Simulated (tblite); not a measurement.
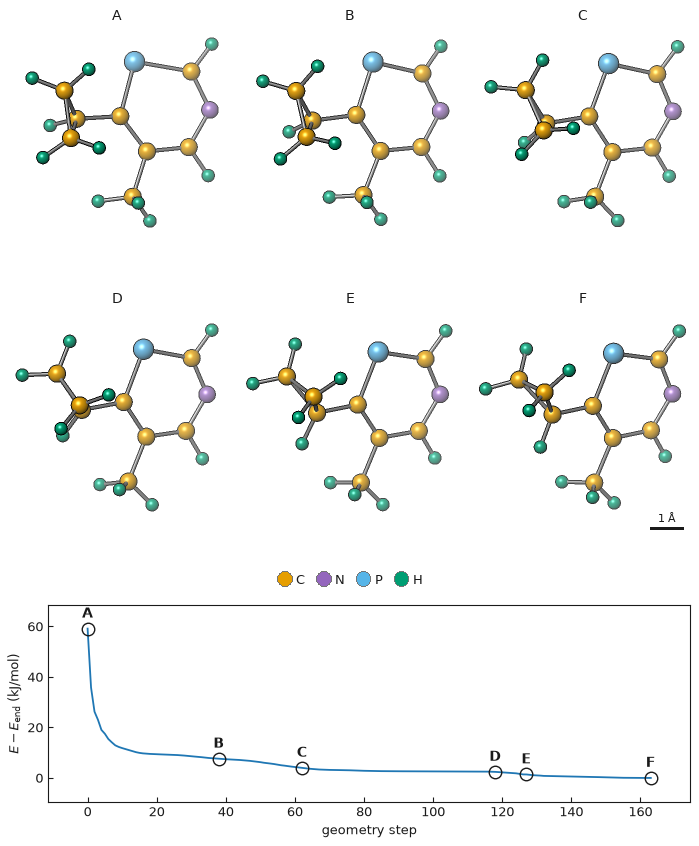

Frames of a relaxation of C₈H₁₀NP, marked on the history of the run. The picture is a ball-and-stick view, seen at a tilt.

Theory: GFN2-xTB geometry optimisation, gas phase in tblite. 

Q: What happens along the run?

A: An H atom moves most after the best rigid fit: 1.90 Å. By element the largest moves are H 1.90 Å, P 1.27 Å, C 1.02 Å, N 0.11 Å. Among the contacts that change: C–P 1.873 → 1.759 Å, C–P 1.827 → 1.738 Å, C–N 1.371 → 1.317 Å, C–C 1.506 → 1.479 Å. Among the angles between lasting bonds that change: C–C–C 125.1° → 121.0°, C–C–P 119.9° → 122.5°, N–C–P 125.9° → 128.4°. Groups turn about C–C by about 90°, C–C by about 20°. Over 163 geometry steps the energy falls by 59.1 kJ/mol. From step 0 to 38: the P atom moves most (0.45 Å), energy −51.5 kJ/mol. From step 38 to 62: an H atom moves most (0.50 Å), energy −3.62 kJ/mol. From step 62 to 118: an H atom moves most (0.50 Å), energy −1.60 kJ/mol. From step 118 to 127: an H atom moves most (0.48 Å), energy −1.02 kJ/mol. From step 127 to 163: an H atom moves most (0.30 Å), energy −1.39 kJ/mol.

```json
{"step": "0", "E − E(0), kJ/mol": "0.00"}
{"step": "1", "E − E(0), kJ/mol": "-23.34"}
{"step": "2", "E − E(0), kJ/mol": "-32.89"}
{"step": "3", "E − E(0), kJ/mol": "-36.11"}
{"step": "4", "E − E(0), kJ/mol": "-40.10"}
{"step": "5", "E − E(0), kJ/mol": "-41.64"}
{"step": "6", "E − E(0), kJ/mol": "-43.72"}
{"step": "7", "E − E(0), kJ/mol": "-45.02"}
{"step": "8", "E − E(0), kJ/mol": "-46.21"}
{"step": "9", "E − E(0), kJ/mol": "-46.85"}
{"step": "10", "E − E(0), kJ/mol": "-47.31"}
{"step": "18", "E − E(0), kJ/mol": "-49.61"}
{"step": "26", "E − E(0), kJ/mol": "-50.07"}
{"step": "34", "E − E(0), kJ/mol": "-51.07"}
{"step": "42", "E − E(0), kJ/mol": "-51.85"}
{"step": "50", "E − E(0), kJ/mol": "-52.88"}
{"step": "58", "E − E(0), kJ/mol": "-54.48"}
{"step": "66", "E − E(0), kJ/mol": "-55.69"}
{"step": "74", "E − E(0), kJ/mol": "-56.04"}
{"step": "82", "E − E(0), kJ/mol": "-56.38"}
{"step": "91", "E − E(0), kJ/mol": "-56.50"}
{"step": "99", "E − E(0), kJ/mol": "-56.53"}
{"step": "107", "E − E(0), kJ/mol": "-56.56"}
{"step": "115", "E − E(0), kJ/mol": "-56.62"}
{"step": "123", "E − E(0), kJ/mol": "-57.20"}
{"step": "131", "E − E(0), kJ/mol": "-58.20"}
{"step": "139", "E − E(0), kJ/mol": "-58.58"}
{"step": "147", "E − E(0), kJ/mol": "-58.77"}
{"step": "155", "E − E(0), kJ/mol": "-59.07"}
{"step": "163", "E − E(0), kJ/mol": "-59.13"}
```

Run time: the GFN2-xTB geometry optimisation behind this (20 atoms in its input) needed 1.2 s of wall time on one thread of Intel Xeon 6975P-C, with a peak memory of 0.18 GiB. The host was shared, so the time is rough.
